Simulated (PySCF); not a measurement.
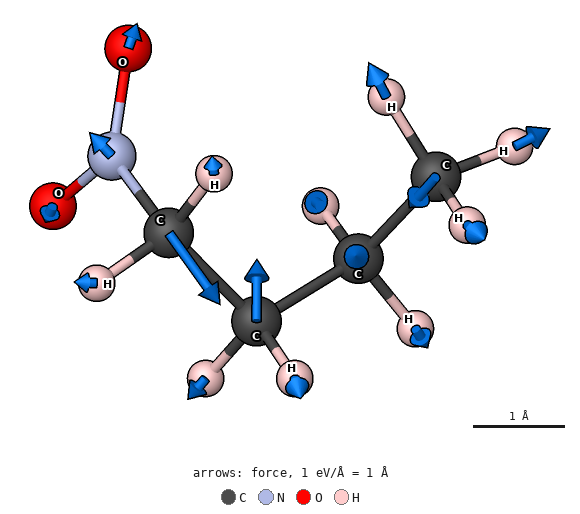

Starting geometry of C4H9NO2 with the computed forces as blue arrows. A ball-and-stick model, seen face on.

The start comes from GFN2-xTB.

Computed with PySCF 2.14.0, density-fitted response routines, PBE0-D3(BJ)/def2-SVP geometry optimisation, gas phase. 

Q: What follows when this structure is relaxed?

A: It isn't relaxed: the largest force vector, on a C atom, is 0.99 eV/Å. The final displacements have little in common with the starting forces (cosine between the two patterns 0.16). An O atom moves most after the best rigid fit: 0.10 Å. By element the largest moves are O 0.10 Å, H 0.09 Å, N 0.05 Å, C 0.04 Å. Near-neighbour distances that change, for instance: C–N 1.474 → 1.496 Å, C–C 1.529 → 1.519 Å, C–H 1.092 → 1.102 Å. Over 6 geometry steps the energy falls by 0.043 eV.

The PBE0-D3(BJ)/def2-SVP geometry optimisation behind this (16 atoms in its input) took 57 s (wall time) on one thread of Intel Xeon 6975P-C, with a peak memory of 0.63 GiB. The host was shared with other jobs, which can slow a run.
